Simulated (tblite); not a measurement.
## C2H6OSi: geometry relaxation

- system: C2H6OSi, multiplicity 3, SMILES CO[Si]C
- method: GFN2-xTB geometry optimisation, gas phase (tblite 0.8.0)

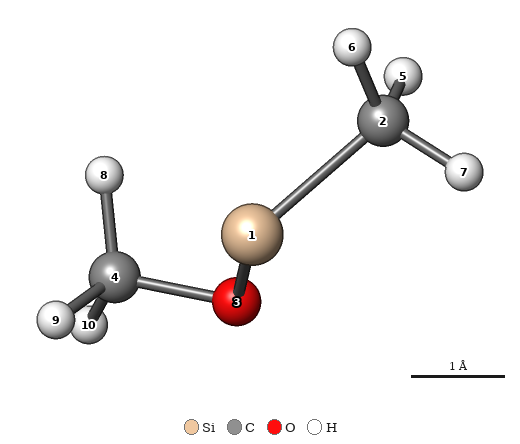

Figure 1. The structure as given in the input (ball-and-stick view, seen at a tilt; atoms are numbered from 1 in the order of the input).

The input:
```
{"job": {"kind": "relax", "xc": "GFN2-xTB", "basis": "xTB"}, "charge": 0, "multiplicity": 3}
Si     0.338928    -0.813372     0.382508
C      1.998559    -0.087826    -0.080638
O     -0.918510    -0.391550    -0.727108
C     -1.902901     0.206882     0.054596
H      1.906149     0.861464    -0.647581
H      2.514675     0.128786     0.885200
H      2.506442    -0.832984    -0.687308
H     -1.439150     1.085359     0.534423
H     -2.175233    -0.581676     0.824551
H     -2.836575     0.432481    -0.529373
```

The first line tells a small driver script what to run in tblite; the rest is the geometry in Å.

Launched with:
```bash
OMP_NUM_THREADS=1 python <driver script> task.json out
```

The program's output:
```
step      E/eV     max force
  0    -353.82969    1.384
  1    -353.95913    0.933
  2    -354.03393    0.797
  3    -354.08151    0.914
  4    -354.18468    0.788
  5    -354.24956    0.778
  6    -354.30624    0.648
  7    -354.34310    0.543
  8    -354.37409    0.543
  9    -354.38986    0.359
 10    -354.40056    0.225
 11    -354.40692    0.163
 12    -354.40990    0.137
 13    -354.41132    0.107
 14    -354.41232    0.087
 15    -354.41309    0.062
 16    -354.41355    0.064
 17    -354.41387    0.060
 18    -354.41417    0.053
 19    -354.41445    0.052
 20    -354.41475    0.051
 21    -354.41508    0.051
 22    -354.41549    0.053
 23    -354.41609    0.066
 24    -354.41707    0.090
 25    -354.41861    0.136
 26    -354.42065    0.173
 27    -354.42292    0.155
 28    -354.42467    0.088
 29    -354.42562    0.079
 30    -354.42665    0.083
 31    -354.42733    0.077
 32    -354.42769    0.058
 33    -354.42791    0.045
 34    -354.42817    0.056
 35    -354.42854    0.057
 36    -354.42901    0.050
 37    -354.42944    0.051
 38    -354.42975    0.053
 39    -354.43006    0.060
 40    -354.43043    0.048
 41    -354.43083    0.049
 42    -354.43118    0.044
 43    -354.43144    0.041
 44    -354.43162    0.037
 45    -354.43173    0.025
 46    -354.43182    0.023
 47    -354.43189    0.026
 48    -354.43196    0.018
 49    -354.43201    0.015
 50    -354.43205    0.017
 51    -354.43210    0.021
 52    -354.43222    0.035
 53    -354.43247    0.047
 54    -354.43290    0.056
 55    -354.43348    0.083
 56    -354.43438    0.119
 57    -354.43592    0.148
 58    -354.43795    0.199
 59    -354.44020    0.258
 60    -354.44149    0.287
 61    -354.44542    0.172
 62    -354.44680    0.268
 63    -354.44861    0.155
 64    -354.45009    0.089
 65    -354.45232    0.107
 66    -354.45385    0.106
 67    -354.45534    0.140
 68    -354.45547    0.144
 69    -354.45670    0.087
 70    -354.45700    0.044
 71    -354.45716    0.029
 72    -354.45732    0.023
 73    -354.45736    0.019
 74    -354.45740    0.016
 75    -354.45742    0.008
 76    -354.45743    0.008
```

Trajectory as extended XYZ (Å, eV, eV/Å), 21 of the 27 frames kept, from step=0 to step=76:
```
10
Properties=species:S:1:pos:R:3:forces:R:3 step=0 energy=-353.82969
Si    0.3389   -0.8134    0.3825   -0.9620  -0.3980  -0.9120
C     1.9986   -0.0878   -0.0806    0.8670   0.8780   0.3840
O    -0.9185   -0.3915   -0.7271    0.8880  -0.2560   0.8100
C    -1.9029    0.2069    0.0546   -1.0460  -0.6970   0.3600
H     1.9061    0.8615   -0.6476   -0.0320  -0.6770   0.3490
H     2.5147    0.1288    0.8852    0.0000  -0.3140  -1.0990
H     2.5064   -0.8330   -0.6873    0.3500   0.3400   0.2080
H    -1.4391    1.0854    0.5344   -0.8780  -0.0890  -0.0210
H    -2.1752   -0.5817    0.8246   -0.2090   1.1990  -0.3870
H    -2.8366    0.4325   -0.5294    1.0220   0.0140   0.3070
10
Properties=species:S:1:pos:R:3:forces:R:3 step=3 energy=-354.08151
Si    0.3217   -0.8438    0.3334    0.7420  -0.5330  -0.0170
C     2.0193   -0.0716   -0.0742   -0.3040  -0.3460  -0.0930
O    -0.8947   -0.3993   -0.6815   -0.4110   0.0740  -0.0250
C    -1.9260    0.1887    0.0663    0.2670   0.1900  -0.0920
H     1.9032    0.8387   -0.6355   -0.0770   0.2210  -0.1190
H     2.5334    0.1166    0.8444    0.4260   0.0460   0.1960
H     2.5324   -0.8071   -0.6720    0.4110   0.0810  -0.0490
H    -1.5045    1.0771    0.5335   -0.4420   0.2660   0.1840
H    -2.2018   -0.5268    0.8225   -0.4980  -0.0560   0.4800
H    -2.7906    0.4350   -0.5276   -0.1150   0.0580  -0.4650
10
Properties=species:S:1:pos:R:3:forces:R:3 step=9 energy=-354.38986
Si    0.4264   -1.0590    0.2113    0.0540   0.2000  -0.1240
C     2.0840   -0.1012   -0.0885   -0.0810  -0.1480  -0.0430
O    -0.9092   -0.4117   -0.5348   -0.0470   0.0770   0.3470
C    -1.9909    0.2221    0.1081    0.1520   0.0010  -0.0240
H     1.8652    0.8226   -0.6216    0.0230  -0.1540   0.0780
H     2.6323    0.1201    0.8226   -0.1660   0.0060  -0.0120
H     2.7093   -0.7396   -0.7025    0.0910   0.1430  -0.0650
H    -1.6885    1.1679    0.5838   -0.0010  -0.1820  -0.1810
H    -2.3893   -0.4364    0.8902   -0.1050   0.1210  -0.1900
H    -2.7468    0.4228   -0.6591    0.0810  -0.0640   0.2140
10
Properties=species:S:1:pos:R:3:forces:R:3 step=12 energy=-354.40990
Si    0.4448   -1.0733    0.1861    0.0460   0.0120   0.0530
C     2.0954   -0.1171   -0.0951   -0.0340  -0.0170  -0.0320
O    -0.9092   -0.4093   -0.4839    0.0840  -0.0350  -0.1020
C    -1.9971    0.2289    0.1162    0.0280  -0.0500   0.0220
H     1.8601    0.8061   -0.6128   -0.0070   0.0110  -0.0420
H     2.6233    0.1222    0.8226   -0.0870  -0.0670   0.0120
H     2.7455   -0.7188   -0.7198    0.0530   0.0610   0.0090
H    -1.7029    1.1741    0.5768    0.0170   0.0520  -0.0060
H    -2.4286   -0.4177    0.8809   -0.1050   0.0030   0.0740
H    -2.7389    0.4125   -0.6618    0.0040   0.0300   0.0120
10
Properties=species:S:1:pos:R:3:forces:R:3 step=15 energy=-354.41309
Si    0.4514   -1.0753    0.1866   -0.0320  -0.0460   0.0270
C     2.0946   -0.1200   -0.0997    0.0230   0.0460  -0.0130
O    -0.9035   -0.4117   -0.4827   -0.0510  -0.0130   0.0120
C    -1.9946    0.2256    0.1193   -0.0100   0.0120  -0.0030
H     1.8583    0.8040   -0.6156   -0.0130   0.0240  -0.0270
H     2.6124    0.1151    0.8237   -0.0420  -0.0240   0.0250
H     2.7579   -0.7085   -0.7218    0.0320   0.0050  -0.0090
H    -1.7045    1.1773    0.5739    0.0350  -0.0270   0.0030
H    -2.4445   -0.4123    0.8854    0.0370   0.0190  -0.0050
H    -2.7351    0.4135   -0.6599    0.0210   0.0040  -0.0100
10
Properties=species:S:1:pos:R:3:forces:R:3 step=18 energy=-354.41417
Si    0.4489   -1.0760    0.1924    0.0000  -0.0010  -0.0370
C     2.0943   -0.1171   -0.1029   -0.0380  -0.0210   0.0010
O    -0.9059   -0.4152   -0.4847   -0.0040  -0.0480   0.0230
C    -1.9932    0.2256    0.1192    0.0100   0.0050  -0.0090
H     1.8570    0.8068   -0.6199   -0.0010   0.0010   0.0080
H     2.6011    0.1105    0.8282   -0.0050   0.0150  -0.0100
H     2.7619   -0.7054   -0.7229   -0.0070   0.0230   0.0210
H    -1.6955    1.1749    0.5727    0.0150  -0.0090   0.0090
H    -2.4423   -0.4114    0.8859    0.0230   0.0170   0.0080
H    -2.7339    0.4148   -0.6587    0.0060   0.0170  -0.0150
10
Properties=species:S:1:pos:R:3:forces:R:3 step=24 energy=-354.41707
Si    0.4519   -1.0972    0.1737   -0.0550  -0.0700  -0.0130
C     2.0775   -0.1146   -0.1058    0.0640   0.0510   0.0150
O    -0.9201   -0.4605   -0.4813   -0.0370   0.0480  -0.0210
C    -1.9831    0.2267    0.1200    0.0230  -0.0210   0.0130
H     1.8451    0.8107   -0.6206   -0.0620   0.0280  -0.0130
H     2.5667    0.1160    0.8321    0.0350   0.0390   0.0560
H     2.7696   -0.6824   -0.7149    0.0060  -0.0520  -0.0250
H    -1.6583    1.1701    0.5717    0.0350  -0.0520  -0.0650
H    -2.4392   -0.3926    0.8972   -0.0440   0.0300  -0.0260
H    -2.7177    0.4312   -0.6628    0.0350  -0.0010   0.0800
10
Properties=species:S:1:pos:R:3:forces:R:3 step=27 energy=-354.42292
Si    0.4509   -1.1430    0.1306   -0.0630  -0.0320  -0.0190
C     2.0519   -0.1010   -0.1023   -0.0140   0.0000  -0.0040
O    -0.9523   -0.5448   -0.4948    0.0080   0.1050   0.0690
C    -1.9526    0.2225    0.1250    0.0100  -0.0250  -0.0360
H     1.8073    0.8205   -0.6179   -0.0840   0.0200  -0.0500
H     2.5033    0.1469    0.8506    0.0760  -0.0170   0.0240
H     2.7665   -0.6534   -0.7011    0.0460   0.0140   0.0490
H    -1.5585    1.1527    0.5523    0.0230  -0.1460  -0.0480
H    -2.4400   -0.3586    0.9137    0.0210   0.0660  -0.0180
H    -2.6841    0.4658   -0.6468   -0.0230   0.0150   0.0330
10
Properties=species:S:1:pos:R:3:forces:R:3 step=30 energy=-354.42665
Si    0.4463   -1.1749    0.1027    0.0650   0.0160   0.0040
C     2.0332   -0.0921   -0.1005   -0.0200  -0.0190   0.0150
O    -0.9698   -0.5865   -0.4970    0.0210   0.0250  -0.0220
C    -1.9347    0.2169    0.1242   -0.0200   0.0240  -0.0040
H     1.7752    0.8262   -0.6218   -0.0430  -0.0690   0.0110
H     2.4713    0.1607    0.8608   -0.0090  -0.0080  -0.0480
H     2.7713   -0.6308   -0.6852    0.0000   0.0410   0.0380
H    -1.4963    1.1277    0.5375    0.0460   0.0110   0.0250
H    -2.4387   -0.3294    0.9244    0.0100  -0.0220   0.0220
H    -2.6654    0.4897   -0.6358   -0.0490   0.0020  -0.0390
10
Properties=species:S:1:pos:R:3:forces:R:3 step=36 energy=-354.42901
Si    0.4463   -1.1848    0.0961   -0.0260  -0.0310  -0.0060
C     2.0245   -0.0954   -0.0961   -0.0230  -0.0210  -0.0160
O    -0.9675   -0.5873   -0.5083    0.0140   0.0160   0.0370
C    -1.9267    0.2203    0.1231    0.0320  -0.0160  -0.0120
H     1.7420    0.8096   -0.6233   -0.0010   0.0220  -0.0150
H     2.4578    0.1708    0.8616   -0.0150   0.0150   0.0200
H     2.7767   -0.6182   -0.6755   -0.0020  -0.0010   0.0010
H    -1.4684    1.1232    0.5368   -0.0480  -0.0100  -0.0100
H    -2.4277   -0.3268    0.9271    0.0430   0.0110  -0.0210
H    -2.6644    0.4963   -0.6322    0.0260   0.0170   0.0230
10
Properties=species:S:1:pos:R:3:forces:R:3 step=39 energy=-354.43006
Si    0.4420   -1.2045    0.0856    0.0520  -0.0290  -0.0050
C     2.0111   -0.0968   -0.0950   -0.0080   0.0160   0.0020
O    -0.9698   -0.6012   -0.5145    0.0230   0.0310   0.0170
C    -1.9114    0.2200    0.1218   -0.0070   0.0120   0.0090
H     1.7149    0.8026   -0.6267    0.0190  -0.0020  -0.0020
H     2.4329    0.1822    0.8661   -0.0450  -0.0050  -0.0180
H     2.7807   -0.6041   -0.6666   -0.0430  -0.0080   0.0120
H    -1.4452    1.1184    0.5342    0.0130   0.0080  -0.0100
H    -2.4121   -0.3179    0.9300    0.0010  -0.0250   0.0100
H    -2.6507    0.5087   -0.6256   -0.0050   0.0040  -0.0140
10
Properties=species:S:1:pos:R:3:forces:R:3 step=42 energy=-354.43118
Si    0.4437   -1.2325    0.0706   -0.0160  -0.0030  -0.0250
C     1.9906   -0.0956   -0.0944   -0.0100   0.0250   0.0020
O    -0.9689   -0.6172   -0.5185    0.0390   0.0150  -0.0140
C    -1.8918    0.2209    0.1218   -0.0150   0.0030   0.0180
H     1.6856    0.7964   -0.6321   -0.0050   0.0110  -0.0220
H     2.3890    0.1964    0.8715   -0.0040  -0.0040   0.0140
H     2.7768   -0.5880   -0.6538   -0.0030  -0.0280   0.0080
H    -1.4070    1.1120    0.5272    0.0230   0.0180   0.0140
H    -2.3918   -0.3104    0.9346   -0.0210  -0.0020   0.0190
H    -2.6337    0.5256   -0.6175    0.0120  -0.0340  -0.0140
10
Properties=species:S:1:pos:R:3:forces:R:3 step=48 energy=-354.43196
Si    0.4441   -1.2419    0.0614    0.0150   0.0020  -0.0050
C     1.9835   -0.0946   -0.0947    0.0130   0.0030   0.0030
O    -0.9599   -0.6079   -0.5209   -0.0150   0.0040  -0.0070
C    -1.8858    0.2228    0.1246   -0.0070   0.0050   0.0030
H     1.6772    0.7935   -0.6396    0.0110  -0.0140  -0.0010
H     2.3751    0.2006    0.8737   -0.0150   0.0050  -0.0060
H     2.7738   -0.5901   -0.6458    0.0050  -0.0010   0.0070
H    -1.4033    1.1158    0.5313   -0.0010  -0.0050  -0.0030
H    -2.3854   -0.3106    0.9370    0.0030  -0.0060   0.0050
H    -2.6271    0.5201   -0.6177   -0.0090   0.0060   0.0040
10
Properties=species:S:1:pos:R:3:forces:R:3 step=51 energy=-354.43210
Si    0.4446   -1.2502    0.0511   -0.0170   0.0000  -0.0130
C     1.9770   -0.0934   -0.0947   -0.0020  -0.0030  -0.0010
O    -0.9640   -0.6172   -0.5237    0.0110  -0.0030  -0.0010
C    -1.8786    0.2231    0.1255   -0.0120  -0.0100   0.0010
H     1.6686    0.7909   -0.6435    0.0070   0.0030  -0.0140
H     2.3555    0.2066    0.8765    0.0040   0.0110   0.0130
H     2.7753   -0.5836   -0.6380    0.0180  -0.0080   0.0060
H    -1.3854    1.1111    0.5295   -0.0050   0.0030  -0.0080
H    -2.3796   -0.3048    0.9405    0.0020  -0.0090   0.0110
H    -2.6209    0.5251   -0.6138   -0.0070   0.0170   0.0060
10
Properties=species:S:1:pos:R:3:forces:R:3 step=54 energy=-354.43290
Si    0.4431   -1.2648    0.0104   -0.0480  -0.0240  -0.0140
C     1.9649   -0.0914   -0.0949   -0.0430  -0.0230  -0.0130
O    -0.9731   -0.6246   -0.5392    0.0380  -0.0290   0.0130
C    -1.8662    0.2223    0.1312    0.0130  -0.0160  -0.0130
H     1.6621    0.7772   -0.6697    0.0180   0.0350  -0.0300
H     2.2954    0.2309    0.8867    0.0390   0.0070   0.0010
H     2.7873   -0.5803   -0.6020    0.0290   0.0060   0.0390
H    -1.3515    1.1007    0.5270   -0.0050   0.0410   0.0100
H    -2.3563   -0.3002    0.9571   -0.0060  -0.0070  -0.0310
H    -2.6135    0.5376   -0.5974   -0.0350   0.0100   0.0380
10
Properties=species:S:1:pos:R:3:forces:R:3 step=60 energy=-354.44149
Si    0.4353   -1.2379   -0.1056    0.0060   0.0030   0.0500
C     1.9891   -0.1049   -0.1083    0.0730  -0.0050   0.2770
O    -0.9674   -0.5198   -0.5786    0.0770  -0.0440  -0.0860
C    -1.8931    0.2275    0.1551   -0.0430   0.0810  -0.0420
H     1.7910    0.7213   -0.7769    0.0160   0.1140  -0.1120
H     2.2269    0.2932    0.8819   -0.1130  -0.0820  -0.1670
H     2.8512   -0.6543   -0.4617    0.0220  -0.0240  -0.0320
H    -1.4376    1.1343    0.5628    0.0190  -0.0130   0.0130
H    -2.3105   -0.3603    0.9727   -0.0320  -0.0370   0.0700
H    -2.6925    0.5085   -0.5322   -0.0260   0.0070   0.0300
10
Properties=species:S:1:pos:R:3:forces:R:3 step=63 energy=-354.44861
Si    0.4272   -1.2141   -0.1598   -0.0010  -0.0130  -0.0070
C     1.9961   -0.1031   -0.1101    0.0200  -0.0100  -0.1000
O    -0.9729   -0.4790   -0.6170   -0.0020   0.0220  -0.0060
C    -1.8991    0.2282    0.1627   -0.0050  -0.0420   0.0090
H     1.8670    0.6991   -0.8373    0.0570  -0.0830   0.1170
H     2.1602    0.3232    0.8763   -0.0180   0.0360  -0.0490
H     2.8672   -0.6916   -0.3803   -0.0630   0.0640   0.0260
H    -1.4507    1.1348    0.5758    0.0110   0.0150   0.0100
H    -2.2696   -0.3911    0.9834   -0.0050   0.0100   0.0060
H    -2.7330    0.5012   -0.4846    0.0060   0.0000  -0.0050
10
Properties=species:S:1:pos:R:3:forces:R:3 step=66 energy=-354.45385
Si    0.4237   -1.2075   -0.2538   -0.0920   0.0490  -0.0220
C     1.9931   -0.1071   -0.1189    0.0170  -0.0220  -0.0330
O    -0.9777   -0.4357   -0.6550   -0.0170   0.0440   0.0510
C    -1.8950    0.2273    0.1756    0.0040  -0.0180   0.0510
H     1.9594    0.6550   -0.8939    0.0060  -0.0170   0.0330
H     2.0565    0.3777    0.8526    0.0100  -0.0030  -0.0390
H     2.8760   -0.7186   -0.2657   -0.0310   0.0410   0.0370
H    -1.4587    1.1398    0.5941    0.0200  -0.0420  -0.0280
H    -2.2175   -0.4173    0.9975    0.0200  -0.0050   0.0030
H    -2.7675    0.4938   -0.4232    0.0610  -0.0270  -0.0530
10
Properties=species:S:1:pos:R:3:forces:R:3 step=69 energy=-354.45670
Si    0.4139   -1.1840   -0.3315   -0.0140  -0.0040  -0.0040
C     1.9932   -0.1126   -0.1280    0.0350   0.0330  -0.0610
O    -0.9770   -0.3775   -0.6795   -0.0700   0.0250   0.0460
C    -1.8981    0.2258    0.1909    0.0080  -0.0220   0.0280
H     2.0497    0.6178   -0.9334   -0.0140  -0.0530   0.0430
H     1.9861    0.4167    0.8209    0.0090   0.0050   0.0120
H     2.8694   -0.7479   -0.1691   -0.0140   0.0210   0.0150
H    -1.4818    1.1435    0.6161    0.0050   0.0020  -0.0210
H    -2.1729   -0.4443    1.0120    0.0170   0.0080  -0.0760
H    -2.7901    0.4699   -0.3890    0.0390  -0.0150   0.0190
10
Properties=species:S:1:pos:R:3:forces:R:3 step=75 energy=-354.45742
Si    0.4088   -1.1840   -0.3553    0.0000  -0.0040   0.0020
C     1.9856   -0.1118   -0.1290    0.0030   0.0050  -0.0030
O    -0.9840   -0.3744   -0.6910   -0.0020  -0.0010  -0.0020
C    -1.8896    0.2254    0.1948    0.0030   0.0000  -0.0010
H     2.0619    0.6039   -0.9428   -0.0020   0.0020  -0.0080
H     1.9541    0.4326    0.8114    0.0000  -0.0010   0.0030
H     2.8623   -0.7463   -0.1360    0.0020  -0.0030   0.0050
H    -1.4652    1.1411    0.6158   -0.0010   0.0000   0.0050
H    -2.1524   -0.4513    1.0113   -0.0030  -0.0040   0.0040
H    -2.7890    0.4724   -0.3698    0.0000   0.0050  -0.0050
10
Properties=species:S:1:pos:R:3:forces:R:3 step=76 energy=-354.45743
Si    0.4088   -1.1841   -0.3573   -0.0010  -0.0010   0.0030
C     1.9852   -0.1115   -0.1292    0.0070   0.0010  -0.0030
O    -0.9846   -0.3747   -0.6917    0.0000  -0.0010   0.0000
C    -1.8892    0.2253    0.1951    0.0020   0.0000   0.0010
H     2.0633    0.6033   -0.9437   -0.0020   0.0000  -0.0020
H     1.9518    0.4335    0.8110    0.0000  -0.0010  -0.0030
H     2.8620   -0.7463   -0.1337   -0.0040   0.0020   0.0040
H    -1.4642    1.1407    0.6159   -0.0010  -0.0010   0.0030
H    -2.1516   -0.4514    1.0118   -0.0020  -0.0030   0.0010
H    -2.7890    0.4727   -0.3689    0.0010   0.0040  -0.0040
```

Summary:

```json
{"quantity": "outcome", "value": "converged"}
{"quantity": "total energy", "value": "−354.4574 eV"}
{"quantity": "hardware", "value": "1 CPU thread, shared host"}
{"quantity": "wall time", "value": "1.9 s"}
{"quantity": "peak memory", "value": "0.18 GiB"}
```

Hardware used: one thread of Arm Neoverse N1. The machine was shared with other jobs.
